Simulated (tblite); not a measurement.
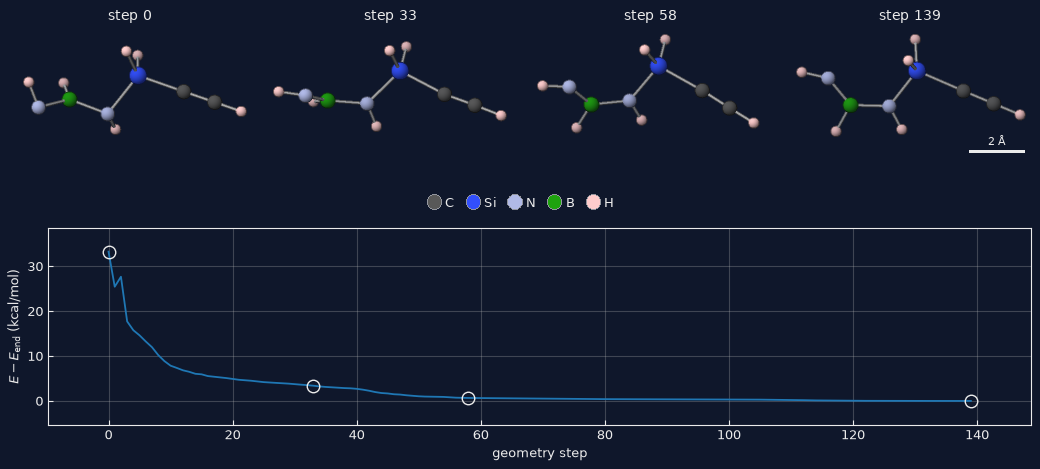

Frames of a relaxation of C₂H₆BN₂Si (multiplicity 2), marked on the history of the run. Style: ball-and-stick. Shown at a tilt.

These are results of GFN2-xTB geometry optimisation, gas phase in tblite, not measurements. 

**What happens along the run?**

The atom that moves furthest after the best rigid fit is an H atom (1.88 Å). Largest moves by element: H 1.88 Å, N 1.25 Å, C 0.36 Å, Si 0.36 Å, B 0.22 Å. Some distances before and after: B–N 1.517 → 1.334 Å, B–N 1.521 → 1.425 Å, N–Si 1.796 → 1.734 Å, C–Si 1.801 → 1.856 Å. Among the angles between lasting bonds that change: B–N–H 106.7° → 138.5°, Si–N–B 108.1° → 126.1°, Si–N–H 107.9° → 117.0°. Among other motions, groups turn about B–N by about 55°. The energy falls by 33.3 kcal/mol in 139 geometry steps. From step 0 to 33: an H atom moves most (0.78 Å), energy −29.9 kcal/mol. From step 33 to 58: an H atom moves most (1.02 Å), energy −2.73 kcal/mol. From step 58 to 139: an H atom moves most (0.90 Å), energy −0.67 kcal/mol.

| step | E − E(0), kcal/mol |
| --- | --- |
| 0 | 0.00 |
| 1 | -7.82 |
| 2 | -5.59 |
| 3 | -15.55 |
| 4 | -17.52 |
| 5 | -18.65 |
| 6 | -20.02 |
| 7 | -21.29 |
| 8 | -23.03 |
| 9 | -24.38 |
| 10 | -25.41 |
| 17 | -27.89 |
| 24 | -28.93 |
| 30 | -29.53 |
| 37 | -30.34 |
| 44 | -31.50 |
| 51 | -32.29 |
| 58 | -32.60 |
| 64 | -32.69 |
| 71 | -32.76 |
| 78 | -32.85 |
| 85 | -32.88 |
| 91 | -32.91 |
| 98 | -32.94 |
| 105 | -32.98 |
| 112 | -33.10 |
| 119 | -33.22 |
| 125 | -33.25 |
| 132 | -33.26 |
| 139 | -33.27 |

Cost: the GFN2-xTB geometry optimisation behind this (12 atoms in its input) took 1.2 s of wall time on one thread of Arm Neoverse N1, with a peak memory of 0.18 GiB. The host was shared with other jobs, which can slow a run.
